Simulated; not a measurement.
# ZrNH$_{6}$ClO$_{2}$: molecular dynamics (part 1 of 3)

- system: ZrNH$_{6}$ClO$_{2}$
- method: RKS B3LYP-D4/def2-SVP

It belongs to a series of runs on one base structure; here: dynamics from the highest image of the converged band. Figures and captions count atoms from 1; the log counts them from 0 in places.

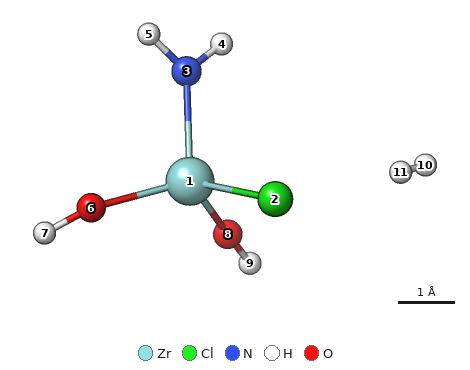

Fig. 1: The starting structure (ball-and-stick view, seen at a tilt; atoms are numbered from 1 in the order of the input). Sticks mark near contacts.

### Input file
```yaml
crystal:
  periodic: [false, false, false]
  atoms:
    - { symbol: Zr, position_ang: [-0.111952, 0.199137, -0.06404] }
    - { symbol: Cl, position_ang: [0.263192, 0.367854, 2.309568] }
    - { symbol: "N", position_ang: [1.675205, 0.288157, -1.022632] }
    - { symbol: H, position_ang: [2.299632, -0.494095, -1.215394] }
    - { symbol: H, position_ang: [2.098369, 1.135531, -1.396863] }
    - { symbol: O, position_ang: [-1.116732, 1.735708, -0.643723] }
    - { symbol: H, position_ang: [-1.81843, 2.307526, -0.96231] }
    - { symbol: O, position_ang: [-0.893709, -1.517716, -0.427619] }
    - { symbol: H, position_ang: [-1.301971, -2.381126, -0.5143] }
    - { symbol: H, position_ang: [1.561995, -3.07999, 2.122031] }
    - { symbol: H, position_ang: [1.337102, -2.375783, 2.305682] }
basis:
  gaussian: { orbitals: def2-SVP }
hamiltonian:
  xc: b3lyp
  dispersion: d4
md:
  timestep: 0.5
  n_steps: 200
  ensemble: nve
  temperature: 100.0
  initial_velocities: maxwell_boltzmann
  seed: 4289
```

Run on 4 threads of Arm Neoverse V2, 24 GiB of memory available, shared host.

Launch command:
```bash
dft run input.yaml --threads 4 --pin off --max-ram 5120MiB --backend cpu --events-out ev --progress --plain --runs-dir out
```

### Log
```
Engine: dft, aarch64-unknown-linux-gnu
Functional definition: B3LYP
  parameter a0 = 0.2
  parameter ax = 0.72
  parameter ac = 0.81
  exchange = (1 - a0 - ax)*slater_x + ax*b88_x + a0*exact_x
  correlation = (1 - ac)*vwn_rpa_c + ac*lyp_c
1290 factors; integrals over basis functions are off by at most 2.7e-4 eV
mean field evaluation 1: about -19466.2496 eV, gradient 9.7e1 eV
mean field evaluation 2: about -19369.3873 eV, gradient 2.3e2 eV
mean field evaluation 4: about -19483.5411 eV, gradient 1.1e1 eV
mean field evaluation 8: about -19483.8932 eV, gradient 4.0e-1 eV
mean field evaluation 16: about -19483.8936 eV, gradient 7.9e-6 eV
mean field -19483.89361535 eV, -716.0198837067 hartree, gradient 7.8e-6 eV, S^2 0.000000; 0 other end points of the search recorded, 0 dependent functions left out
the calculation of the forces begins
reference -19483.89399135 eV, -716.0198975246 hartree; 29, 29 occupied and 92, 92 virtual orbitals, 1290 factors
md step     0: t =     0.00 fs  T =   100.0 K  F+E_penalty+E_count = -19484.25680846 eV  E_kin = 0.116334 eV  conserved = -19484.14047446 eV  (28 SCF iters)
these checks for a lower state are left out or cut short: starts, cluster_reference, orbital_swaps, neighbouring_geometries, increment
1290 factors; integrals over basis functions are off by at most 2.8e-4 eV
mean field -19483.89122286 eV, -716.0197957843 hartree, gradient 1.9e-5 eV, S^2 0.000000; 0 other end points of the search recorded, 0 dependent functions left out
the calculation of the forces begins
reference -19483.89159896 eV, -716.0198096056 hartree; 29, 29 occupied and 92, 92 virtual orbitals, 1290 factors
md step     1: t =     0.50 fs  T =    97.8 K  F+E_penalty+E_count = -19484.25418907 eV  E_kin = 0.113790 eV  conserved = -19484.14039881 eV  (26 SCF iters, 3 dispersion substeps)
[... from here on the SCF iterations and repeated set-up lines of each step are left out, up to the last step ...]
md step     2: t =     1.00 fs  T =    92.6 K  F+E_penalty+E_count = -19484.24788466 eV  E_kin = 0.107690 eV  conserved = -19484.14019456 eV  (26 SCF iters, 3 dispersion substeps)
md step     3: t =     1.50 fs  T =    86.9 K  F+E_penalty+E_count = -19484.24107060 eV  E_kin = 0.101103 eV  conserved = -19484.13996760 eV  (26 SCF iters, 3 dispersion substeps)
md step     4: t =     2.00 fs  T =    83.7 K  F+E_penalty+E_count = -19484.23723328 eV  E_kin = 0.097382 eV  conserved = -19484.13985085 eV  (26 SCF iters, 3 dispersion substeps)
md step     5: t =     2.50 fs  T =    84.4 K  F+E_penalty+E_count = -19484.23815731 eV  E_kin = 0.098242 eV  conserved = -19484.13991564 eV  (25 SCF iters, 3 dispersion substeps)
md step     6: t =     3.00 fs  T =    88.3 K  F+E_penalty+E_count = -19484.24285497 eV  E_kin = 0.102735 eV  conserved = -19484.14011965 eV  (25 SCF iters, 3 dispersion substeps)
md step     7: t =     3.50 fs  T =    92.7 K  F+E_penalty+E_count = -19484.24819867 eV  E_kin = 0.107859 eV  conserved = -19484.14033918 eV  (25 SCF iters, 3 dispersion substeps)
md step     8: t =     4.00 fs  T =    94.8 K  F+E_penalty+E_count = -19484.25078695 eV  E_kin = 0.110332 eV  conserved = -19484.14045512 eV  (25 SCF iters, 3 dispersion substeps)
md step     9: t =     4.50 fs  T =    93.1 K  F+E_penalty+E_count = -19484.24877478 eV  E_kin = 0.108354 eV  conserved = -19484.14042034 eV  (26 SCF iters, 3 dispersion substeps)
md step    10: t =     5.00 fs  T =    88.0 K  F+E_penalty+E_count = -19484.24264101 eV  E_kin = 0.102373 eV  conserved = -19484.14026777 eV  (25 SCF iters, 3 dispersion substeps)
md step    11: t =     5.50 fs  T =    81.3 K  F+E_penalty+E_count = -19484.23471351 eV  E_kin = 0.094636 eV  conserved = -19484.14007795 eV  (26 SCF iters, 3 dispersion substeps)
md step    12: t =     6.00 fs  T =    75.6 K  F+E_penalty+E_count = -19484.22793581 eV  E_kin = 0.088001 eV  conserved = -19484.13993466 eV  (26 SCF iters, 3 dispersion substeps)
md step    13: t =     6.50 fs  T =    72.8 K  F+E_penalty+E_count = -19484.22454959 eV  E_kin = 0.084656 eV  conserved = -19484.13989370 eV  (25 SCF iters, 3 dispersion substeps)
md step    14: t =     7.00 fs  T =    73.3 K  F+E_penalty+E_count = -19484.22520354 eV  E_kin = 0.085236 eV  conserved = -19484.13996769 eV  (25 SCF iters, 3 dispersion substeps)
md step    15: t =     7.50 fs  T =    76.2 K  F+E_penalty+E_count = -19484.22874797 eV  E_kin = 0.088624 eV  conserved = -19484.14012441 eV  (25 SCF iters, 3 dispersion substeps)
md step    16: t =     8.00 fs  T =    79.5 K  F+E_penalty+E_count = -19484.23274985 eV  E_kin = 0.092453 eV  conserved = -19484.14029655 eV  (25 SCF iters, 3 dispersion substeps)
md step    17: t =     8.50 fs  T =    80.9 K  F+E_penalty+E_count = -19484.23456211 eV  E_kin = 0.094159 eV  conserved = -19484.14040352 eV  (25 SCF iters, 3 dispersion substeps)
md step    18: t =     9.00 fs  T =    79.2 K  F+E_penalty+E_count = -19484.23257130 eV  E_kin = 0.092182 eV  conserved = -19484.14038882 eV  (27 SCF iters, 3 dispersion substeps)
md step    19: t =     9.50 fs  T =    74.6 K  F+E_penalty+E_count = -19484.22705270 eV  E_kin = 0.086798 eV  conserved = -19484.14025512 eV  (26 SCF iters, 3 dispersion substeps)
md step    20: t =    10.00 fs  T =    68.8 K  F+E_penalty+E_count = -19484.22009881 eV  E_kin = 0.080025 eV  conserved = -19484.14007373 eV  (26 SCF iters, 3 dispersion substeps)
md step    21: t =    10.50 fs  T =    64.1 K  F+E_penalty+E_count = -19484.21451062 eV  E_kin = 0.074563 eV  conserved = -19484.13994722 eV  (30 SCF iters, 3 dispersion substeps)
md step    22: t =    11.00 fs  T =    62.1 K  F+E_penalty+E_count = -19484.21223578 eV  E_kin = 0.072292 eV  conserved = -19484.13994355 eV  (26 SCF iters, 3 dispersion substeps)
md step    23: t =    11.50 fs  T =    63.0 K  F+E_penalty+E_count = -19484.21333616 eV  E_kin = 0.073283 eV  conserved = -19484.14005364 eV  (26 SCF iters, 3 dispersion substeps)
md step    24: t =    12.00 fs  T =    65.3 K  F+E_penalty+E_count = -19484.21611542 eV  E_kin = 0.075910 eV  conserved = -19484.14020558 eV  (26 SCF iters, 3 dispersion substeps)
md step    25: t =    12.50 fs  T =    67.0 K  F+E_penalty+E_count = -19484.21820700 eV  E_kin = 0.077891 eV  conserved = -19484.14031618 eV  (26 SCF iters, 3 dispersion substeps)
md step    26: t =    13.00 fs  T =    66.6 K  F+E_penalty+E_count = -19484.21785550 eV  E_kin = 0.077518 eV  conserved = -19484.14033711 eV  (26 SCF iters, 3 dispersion substeps)
md step    27: t =    13.50 fs  T =    64.0 K  F+E_penalty+E_count = -19484.21468478 eV  E_kin = 0.074415 eV  conserved = -19484.14027007 eV  (25 SCF iters, 3 dispersion substeps)
md step    28: t =    14.00 fs  T =    59.8 K  F+E_penalty+E_count = -19484.20969409 eV  E_kin = 0.069539 eV  conserved = -19484.14015525 eV  (27 SCF iters, 3 dispersion substeps)
md step    29: t =    14.50 fs  T =    55.5 K  F+E_penalty+E_count = -19484.20464473 eV  E_kin = 0.064598 eV  conserved = -19484.14004714 eV  (26 SCF iters, 3 dispersion substeps)
md step    30: t =    15.00 fs  T =    52.6 K  F+E_penalty+E_count = -19484.20120611 eV  E_kin = 0.061214 eV  conserved = -19484.13999242 eV  (25 SCF iters, 3 dispersion substeps)
md step    31: t =    15.50 fs  T =    51.8 K  F+E_penalty+E_count = -19484.20022782 eV  E_kin = 0.060216 eV  conserved = -19484.14001190 eV  (25 SCF iters, 3 dispersion substeps)
md step    32: t =    16.00 fs  T =    52.7 K  F+E_penalty+E_count = -19484.20141264 eV  E_kin = 0.061319 eV  conserved = -19484.14009361 eV  (26 SCF iters, 3 dispersion substeps)
md step    33: t =    16.50 fs  T =    54.4 K  F+E_penalty+E_count = -19484.20351027 eV  E_kin = 0.063315 eV  conserved = -19484.14019576 eV  (26 SCF iters, 3 dispersion substeps)
md step    34: t =    17.00 fs  T =    55.6 K  F+E_penalty+E_count = -19484.20497100 eV  E_kin = 0.064706 eV  conserved = -19484.14026456 eV  (27 SCF iters, 3 dispersion substeps)
md step    35: t =    17.50 fs  T =    55.4 K  F+E_penalty+E_count = -19484.20477072 eV  E_kin = 0.064507 eV  conserved = -19484.14026386 eV  (27 SCF iters, 3 dispersion substeps)
md step    36: t =    18.00 fs  T =    53.9 K  F+E_penalty+E_count = -19484.20295008 eV  E_kin = 0.062749 eV  conserved = -19484.14020104 eV  (27 SCF iters, 3 dispersion substeps)
md step    37: t =    18.50 fs  T =    51.9 K  F+E_penalty+E_count = -19484.20049007 eV  E_kin = 0.060365 eV  conserved = -19484.14012480 eV  (26 SCF iters, 3 dispersion substeps)
md step    38: t =    19.00 fs  T =    50.3 K  F+E_penalty+E_count = -19484.19857621 eV  E_kin = 0.058489 eV  conserved = -19484.14008770 eV  (26 SCF iters, 3 dispersion substeps)
md step    39: t =    19.50 fs  T =    49.6 K  F+E_penalty+E_count = -19484.19780889 eV  E_kin = 0.057704 eV  conserved = -19484.14010444 eV  (25 SCF iters, 3 dispersion substeps)
md step    40: t =    20.00 fs  T =    49.7 K  F+E_penalty+E_count = -19484.19796657 eV  E_kin = 0.057819 eV  conserved = -19484.14014755 eV  (25 SCF iters, 3 dispersion substeps)
md step    41: t =    20.50 fs  T =    50.0 K  F+E_penalty+E_count = -19484.19839333 eV  E_kin = 0.058212 eV  conserved = -19484.14018098 eV  (26 SCF iters, 3 dispersion substeps)
md step    42: t =    21.00 fs  T =    50.2 K  F+E_penalty+E_count = -19484.19853963 eV  E_kin = 0.058350 eV  conserved = -19484.14019006 eV  (25 SCF iters, 3 dispersion substeps)
md step    43: t =    21.50 fs  T =    49.9 K  F+E_penalty+E_count = -19484.19821305 eV  E_kin = 0.058032 eV  conserved = -19484.14018063 eV  (25 SCF iters, 3 dispersion substeps)
md step    44: t =    22.00 fs  T =    49.3 K  F+E_penalty+E_count = -19484.19751775 eV  E_kin = 0.057354 eV  conserved = -19484.14016338 eV  (25 SCF iters, 3 dispersion substeps)
md step    45: t =    22.50 fs  T =    48.6 K  F+E_penalty+E_count = -19484.19670201 eV  E_kin = 0.056558 eV  conserved = -19484.14014420 eV  (29 SCF iters, 3 dispersion substeps)
md step    46: t =    23.00 fs  T =    48.1 K  F+E_penalty+E_count = -19484.19604609 eV  E_kin = 0.055917 eV  conserved = -19484.14012957 eV  (24 SCF iters, 3 dispersion substeps)
md step    47: t =    23.50 fs  T =    47.8 K  F+E_penalty+E_count = -19484.19574903 eV  E_kin = 0.055620 eV  conserved = -19484.14012899 eV  (25 SCF iters, 3 dispersion substeps)
md step    48: t =    24.00 fs  T =    47.8 K  F+E_penalty+E_count = -19484.19578550 eV  E_kin = 0.055636 eV  conserved = -19484.14014920 eV  (26 SCF iters, 3 dispersion substeps)
md step    49: t =    24.50 fs  T =    47.8 K  F+E_penalty+E_count = -19484.19582260 eV  E_kin = 0.055639 eV  conserved = -19484.14018329 eV  (25 SCF iters, 3 dispersion substeps)
md step    50: t =    25.00 fs  T =    47.4 K  F+E_penalty+E_count = -19484.19534695 eV  E_kin = 0.055140 eV  conserved = -19484.14020718 eV  (25 SCF iters, 3 dispersion substeps)
md step    51: t =    25.50 fs  T =    46.3 K  F+E_penalty+E_count = -19484.19403682 eV  E_kin = 0.053844 eV  conserved = -19484.14019281 eV  (25 SCF iters, 3 dispersion substeps)
md step    52: t =    26.00 fs  T =    44.7 K  F+E_penalty+E_count = -19484.19216839 eV  E_kin = 0.052034 eV  conserved = -19484.14013434 eV  (25 SCF iters, 3 dispersion substeps)
md step    53: t =    26.50 fs  T =    43.5 K  F+E_penalty+E_count = -19484.19067043 eV  E_kin = 0.050604 eV  conserved = -19484.14006595 eV  (25 SCF iters, 3 dispersion substeps)
md step    54: t =    27.00 fs  T =    43.4 K  F+E_penalty+E_count = -19484.19058785 eV  E_kin = 0.050542 eV  conserved = -19484.14004547 eV  (25 SCF iters, 3 dispersion substeps)
md step    55: t =    27.50 fs  T =    44.8 K  F+E_penalty+E_count = -19484.19222146 eV  E_kin = 0.052116 eV  conserved = -19484.14010559 eV  (26 SCF iters, 3 dispersion substeps)
md step    56: t =    28.00 fs  T =    46.8 K  F+E_penalty+E_count = -19484.19466081 eV  E_kin = 0.054445 eV  conserved = -19484.14021600 eV  (25 SCF iters, 3 dispersion substeps)
md step    57: t =    28.50 fs  T =    48.1 K  F+E_penalty+E_count = -19484.19624487 eV  E_kin = 0.055944 eV  conserved = -19484.14030083 eV  (25 SCF iters, 3 dispersion substeps)
md step    58: t =    29.00 fs  T =    47.6 K  F+E_penalty+E_count = -19484.19569118 eV  E_kin = 0.055392 eV  conserved = -19484.14029877 eV  (25 SCF iters, 3 dispersion substeps)
md step    59: t =    29.50 fs  T =    45.4 K  F+E_penalty+E_count = -19484.19301438 eV  E_kin = 0.052804 eV  conserved = -19484.14020989 eV  (25 SCF iters, 3 dispersion substeps)
md step    60: t =    30.00 fs  T =    42.5 K  F+E_penalty+E_count = -19484.18954302 eV  E_kin = 0.049453 eV  conserved = -19484.14008992 eV  (25 SCF iters, 3 dispersion substeps)
md step    61: t =    30.50 fs  T =    40.5 K  F+E_penalty+E_count = -19484.18709742 eV  E_kin = 0.047091 eV  conserved = -19484.14000628 eV  (25 SCF iters, 3 dispersion substeps)
md step    62: t =    31.00 fs  T =    40.4 K  F+E_penalty+E_count = -19484.18696584 eV  E_kin = 0.046969 eV  conserved = -19484.13999685 eV  (24 SCF iters, 3 dispersion substeps)
md step    63: t =    31.50 fs  T =    42.3 K  F+E_penalty+E_count = -19484.18930208 eV  E_kin = 0.049244 eV  conserved = -19484.14005819 eV  (25 SCF iters, 3 dispersion substeps)
md step    64: t =    32.00 fs  T =    45.6 K  F+E_penalty+E_count = -19484.19314977 eV  E_kin = 0.052991 eV  conserved = -19484.14015921 eV  (24 SCF iters, 3 dispersion substeps)
md step    65: t =    32.50 fs  T =    48.7 K  F+E_penalty+E_count = -19484.19691532 eV  E_kin = 0.056656 eV  conserved = -19484.14025969 eV  (25 SCF iters, 3 dispersion substeps)
md step    66: t =    33.00 fs  T =    50.5 K  F+E_penalty+E_count = -19484.19901247 eV  E_kin = 0.058692 eV  conserved = -19484.14032086 eV  (24 SCF iters, 3 dispersion substeps)
md step    67: t =    33.50 fs  T =    50.0 K  F+E_penalty+E_count = -19484.19849487 eV  E_kin = 0.058183 eV  conserved = -19484.14031156 eV  (24 SCF iters, 3 dispersion substeps)
md step    68: t =    34.00 fs  T =    47.6 K  F+E_penalty+E_count = -19484.19554790 eV  E_kin = 0.055327 eV  conserved = -19484.14022093 eV  (25 SCF iters, 3 dispersion substeps)
md step    69: t =    34.50 fs  T =    44.3 K  F+E_penalty+E_count = -19484.19162951 eV  E_kin = 0.051553 eV  conserved = -19484.14007677 eV  (29 SCF iters, 3 dispersion substeps)
md step    70: t =    35.00 fs  T =    42.2 K  F+E_penalty+E_count = -19484.18899785 eV  E_kin = 0.049048 eV  conserved = -19484.13994971 eV  (24 SCF iters, 3 dispersion substeps)
md step    71: t =    35.50 fs  T =    42.7 K  F+E_penalty+E_count = -19484.18960607 eV  E_kin = 0.049685 eV  conserved = -19484.13992068 eV  (25 SCF iters, 3 dispersion substeps)
md step    72: t =    36.00 fs  T =    46.3 K  F+E_penalty+E_count = -19484.19387964 eV  E_kin = 0.053857 eV  conserved = -19484.14002299 eV  (24 SCF iters, 3 dispersion substeps)
md step    73: t =    36.50 fs  T =    51.6 K  F+E_penalty+E_count = -19484.20023503 eV  E_kin = 0.060027 eV  conserved = -19484.14020767 eV  (25 SCF iters, 3 dispersion substeps)
md step    74: t =    37.00 fs  T =    56.3 K  F+E_penalty+E_count = -19484.20583316 eV  E_kin = 0.065463 eV  conserved = -19484.14037030 eV  (25 SCF iters, 3 dispersion substeps)
md step    75: t =    37.50 fs  T =    58.2 K  F+E_penalty+E_count = -19484.20816593 eV  E_kin = 0.067747 eV  conserved = -19484.14041883 eV  (25 SCF iters, 3 dispersion substeps)
md step    76: t =    38.00 fs  T =    56.9 K  F+E_penalty+E_count = -19484.20646549 eV  E_kin = 0.066137 eV  conserved = -19484.14032834 eV  (25 SCF iters, 3 dispersion substeps)
md step    77: t =    38.50 fs  T =    53.3 K  F+E_penalty+E_count = -19484.20210218 eV  E_kin = 0.061953 eV  conserved = -19484.14014923 eV  (25 SCF iters, 3 dispersion substeps)
md step    78: t =    39.00 fs  T =    49.7 K  F+E_penalty+E_count = -19484.19782401 eV  E_kin = 0.057850 eV  conserved = -19484.13997450 eV  (25 SCF iters, 3 dispersion substeps)
md step    79: t =    39.50 fs  T =    48.5 K  F+E_penalty+E_count = -19484.19632682 eV  E_kin = 0.056437 eV  conserved = -19484.13989027 eV  (24 SCF iters, 3 dispersion substeps)
md step    80: t =    40.00 fs  T =    50.7 K  F+E_penalty+E_count = -19484.19891743 eV  E_kin = 0.058982 eV  conserved = -19484.13993506 eV  (25 SCF iters, 3 dispersion substeps)
md step    81: t =    40.50 fs  T =    55.7 K  F+E_penalty+E_count = -19484.20490639 eV  E_kin = 0.064821 eV  conserved = -19484.14008537 eV  (25 SCF iters, 3 dispersion substeps)
md step    82: t =    41.00 fs  T =    61.6 K  F+E_penalty+E_count = -19484.21196338 eV  E_kin = 0.071693 eV  conserved = -19484.14027052 eV  (25 SCF iters, 3 dispersion substeps)
md step    83: t =    41.50 fs  T =    66.0 K  F+E_penalty+E_count = -19484.21721669 eV  E_kin = 0.076812 eV  conserved = -19484.14040495 eV  (25 SCF iters, 3 dispersion substeps)
md step    84: t =    42.00 fs  T =    67.2 K  F+E_penalty+E_count = -19484.21859349 eV  E_kin = 0.078170 eV  conserved = -19484.14042341 eV  (25 SCF iters, 3 dispersion substeps)
md step    85: t =    42.50 fs  T =    64.9 K  F+E_penalty+E_count = -19484.21583673 eV  E_kin = 0.075526 eV  conserved = -19484.14031048 eV  (25 SCF iters, 3 dispersion substeps)
md step    86: t =    43.00 fs  T =    60.7 K  F+E_penalty+E_count = -19484.21072756 eV  E_kin = 0.070612 eV  conserved = -19484.14011589 eV  (26 SCF iters, 3 dispersion substeps)
```

The B3LYP-D4/def2-SVP dynamics run behind this (11 atoms in its input) took 5.7 min of wall time on 4 threads of Arm Neoverse V2. The machine was shared, and the program was a development build.
